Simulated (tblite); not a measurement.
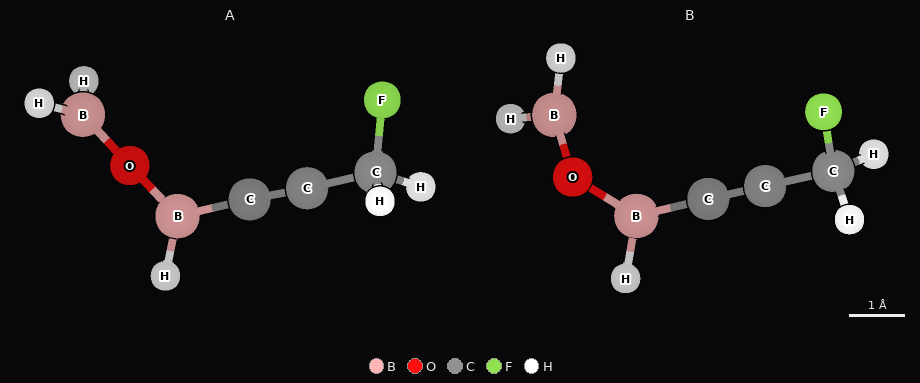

Two geometries of C₃H₅B₂FO, drawn at one scale. One is the start of a relaxation, the other its converged end. The picture is a ball-and-stick view, seen at a tilt.

These are results of GFN2-xTB geometry optimisation, gas phase (tblite 0.8.0), not measurements. 

Which one is relaxed?

Answer. Structure A is the relaxed one. The largest move after the best rigid fit is that of an H atom, 1.46 Å. Largest moves by element: H 1.46 Å, F 0.72 Å, O 0.68 Å, B 0.23 Å, C 0.08 Å. Among the contacts that change: B–O 1.478 → 1.300 Å, B–O 1.457 → 1.294 Å, B–C 1.564 → 1.529 Å, C–C 1.473 → 1.448 Å. Bond angles that change, for instance: B–O–B 111.6° → 179.4°, O–B–C 114.2° → 120.7°, O–B–H 113.8° → 120.3°. After 121 geometry steps the energy has fallen by 47.7 kcal/mol.

Time and hardware: the GFN2-xTB geometry optimisation behind this (12 atoms in its input) took 0.9 s of wall time on one thread of Arm Neoverse N1, with a peak memory of 0.18 GiB. The host was shared, so the time is rough.
